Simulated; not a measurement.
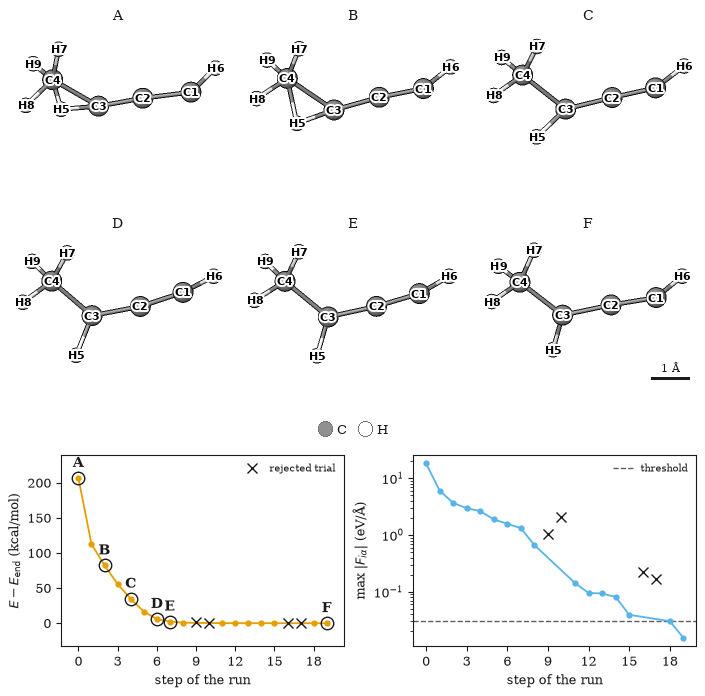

Frames of a relaxation of C4H5 (charge −1), marked on the history of the run. The picture is a ball-and-stick view, seen face on.



All numbers below come from RKS PBE-D4/def2-SVPD.

The input:
```yaml
crystal:
  periodic: [false, false, false]
  atoms:
    - {symbol: C, position_ang: [-0.068256, 1.846390, -0.974401]}
    - {symbol: C, position_ang: [-0.369064, 0.659439, -0.410058]}
    - {symbol: C, position_ang: [-0.729824, -0.443344, 0.099509]}
    - {symbol: C, position_ang: [0.109356, -1.466087, 0.783622]}
    - {symbol: H, position_ang: [-0.504180, -1.472525, 0.215580]}
    - {symbol: H, position_ang: [-0.110028, 2.775041, -0.408991]}
    - {symbol: H, position_ang: [1.187817, -1.214125, 0.846439]}
    - {symbol: H, position_ang: [0.036298, -2.441685, 0.283610]}
    - {symbol: H, position_ang: [-0.238492, -1.646054, 1.810144]}
basis:
  gaussian: {orbitals: def2-SVPD}
total_charge: -1
hamiltonian: {xc: pbe, dispersion: d4}
relax: {f_tol: 0.03, max_steps: 250}
```

Launched with:
```bash
dft run in.yaml --threads 2 --pin off --events-out ev --progress --plain --max-ram 4352MiB
```

Question: What happens along the run?

Answer: Over 15 accepted moves (19 points after the start) the energy falls by 207.0 kcal/mol. The largest force component goes from 18 to 0.016 eV/Å. The line search rejected the trial steps at points 9, 10, 16, 17 of the run, counted from 0. H5 moves most after the best rigid fit: 1.28 Å. By element the largest moves are H 1.28 Å, C 0.20 Å. Some distances before and after: C4–H5 0.836 → 2.238 Å, C2–C3 1.267 → 1.362 Å, C1–C2 1.348 → 1.298 Å, C3–H5 1.060 → 1.108 Å. Bonds break: C4–H5 (0.84 → 2.24 Å). Bond angles that change, for instance: C4–C3–H5 33.2° → 116.6°, C2–C3–H5 145.9° → 119.4°, C3–C4–H7 114.7° → 109.9°. From step 0 to 2: H5 moves most (0.39 Å), energy −124.7 kcal/mol. From step 2 to 4: H5 moves most (0.39 Å), energy −47.5 kcal/mol. From step 4 to 6: H5 moves most (0.39 Å), energy −28.8 kcal/mol. From step 6 to 7: H5 moves most (0.20 Å), energy −3.62 kcal/mol. From step 7 to 19: H5 moves most (0.24 Å), energy −2.35 kcal/mol.

```json
{"step": "0", "E − E(0), kcal/mol": "0.00", "largest force component, eV/Å": "18.1872", "note": ""}
{"step": "1", "E − E(0), kcal/mol": "-94.19", "largest force component, eV/Å": "6.0688", "note": ""}
{"step": "2", "E − E(0), kcal/mol": "-124.69", "largest force component, eV/Å": "3.6672", "note": ""}
{"step": "3", "E − E(0), kcal/mol": "-151.20", "largest force component, eV/Å": "2.9677", "note": ""}
{"step": "4", "E − E(0), kcal/mol": "-172.19", "largest force component, eV/Å": "2.6315", "note": ""}
{"step": "5", "E − E(0), kcal/mol": "-190.37", "largest force component, eV/Å": "1.8842", "note": ""}
{"step": "6", "E − E(0), kcal/mol": "-201.00", "largest force component, eV/Å": "1.5736", "note": ""}
{"step": "7", "E − E(0), kcal/mol": "-204.63", "largest force component, eV/Å": "1.3196", "note": ""}
{"step": "8", "E − E(0), kcal/mol": "-206.25", "largest force component, eV/Å": "0.6660", "note": ""}
{"step": "9", "E − E(0), kcal/mol": "-204.64", "largest force component, eV/Å": "1.0301", "note": "rejected"}
{"step": "10", "E − E(0), kcal/mol": "-205.95", "largest force component, eV/Å": "2.1081", "note": "rejected"}
{"step": "11", "E − E(0), kcal/mol": "-206.85", "largest force component, eV/Å": "0.1424", "note": ""}
{"step": "12", "E − E(0), kcal/mol": "-206.92", "largest force component, eV/Å": "0.0954", "note": ""}
{"step": "13", "E − E(0), kcal/mol": "-206.95", "largest force component, eV/Å": "0.0934", "note": ""}
{"step": "14", "E − E(0), kcal/mol": "-206.95", "largest force component, eV/Å": "0.0811", "note": ""}
{"step": "15", "E − E(0), kcal/mol": "-206.97", "largest force component, eV/Å": "0.0394", "note": ""}
{"step": "16", "E − E(0), kcal/mol": "-206.77", "largest force component, eV/Å": "0.2258", "note": "rejected"}
{"step": "17", "E − E(0), kcal/mol": "-206.96", "largest force component, eV/Å": "0.1714", "note": "rejected"}
{"step": "18", "E − E(0), kcal/mol": "-206.97", "largest force component, eV/Å": "0.0304", "note": ""}
{"step": "19", "E − E(0), kcal/mol": "-206.97", "largest force component, eV/Å": "0.0155", "note": ""}
```

Time and hardware: the run behind this (9 atoms in its input) took 13 s of wall time on 2 threads of AMD EPYC 9B45. The host was shared, and the program was a development build.
